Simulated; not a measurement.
# S on the W(100) surface

S atoms on one face of a W(100) slab of five planes, one for every nine atoms of the outermost plane. The atoms were relaxed with PBE. Deeper planes are drawn paler.

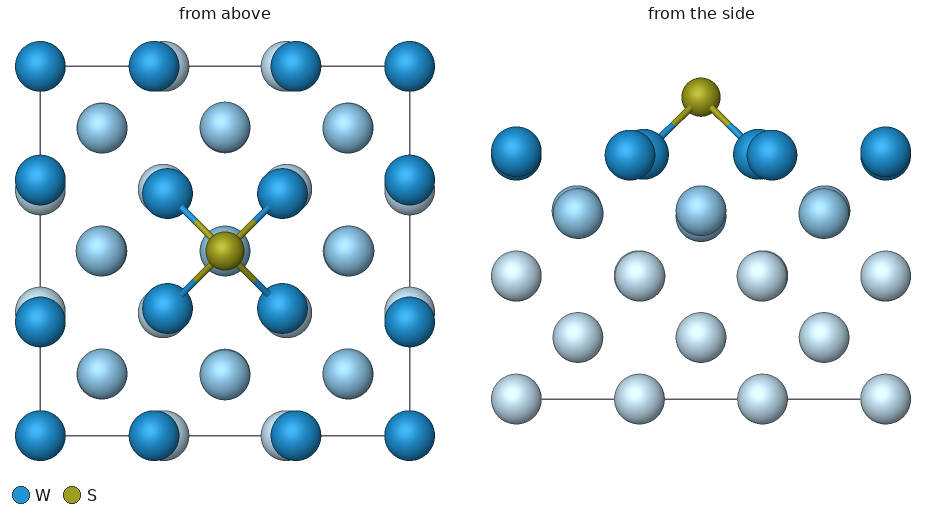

Each S sits in a hollow between four atoms, 1.47 Å above the outermost plane of W, with S–W distances of 2.55 Å. Whether another site would be lower in energy isn't told by this run.

Cost of the run (relaxation of atoms, PBE, W45S, 46 atoms, k-mesh 4×4×1, cutoff 420 eV): 37 min of wall time on 4 threads of Arm Neoverse V1, shared host.
